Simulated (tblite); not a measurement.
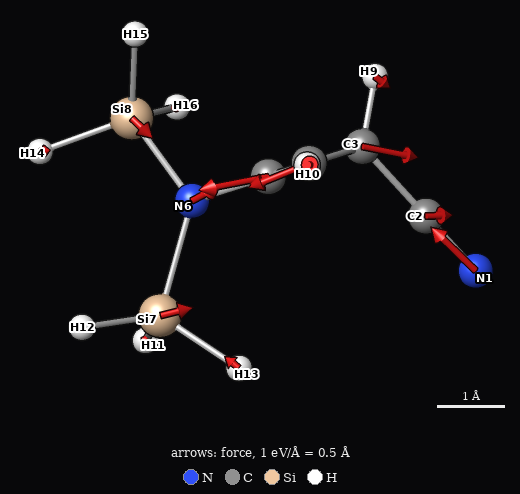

Starting geometry of C₄H₈N₂Si₂ with the computed forces as red arrows. The picture is a ball-and-stick view, seen at a tilt.

The calculation used GFN2-xTB geometry optimisation, gas phase (tblite). 

What follows when this structure is relaxed?

Answer. It isn't relaxed: the largest force vector, on a C atom, is 2.30 eV/Å. The final displacements have little in common with the starting forces (cosine between the two patterns 0.12). Over 119 geometry steps the energy falls by 14.3 kcal/mol. The largest move after the best rigid fit is that of an N atom, 2.07 Å. Largest moves by element: N 2.07 Å, H 1.57 Å, C 1.21 Å, Si 0.78 Å. Some distances before and after: C–N 1.423 → 1.344 Å, C–C 1.465 → 1.419 Å, N–Si 1.802 → 1.762 Å, H–Si 1.495 → 1.460 Å. Among the angles between lasting bonds that change: H–Si–H 106.4° → 113.2°, C–C–H 120.0° → 113.5°, Si–N–Si 121.9° → 128.0°. Among other motions, torsion angles change about C–N by about 70°, N–Si by about 30°, N–Si by about 20°. The run took 1.6 s on 1 thread of Arm Neoverse N1, on a shared host.
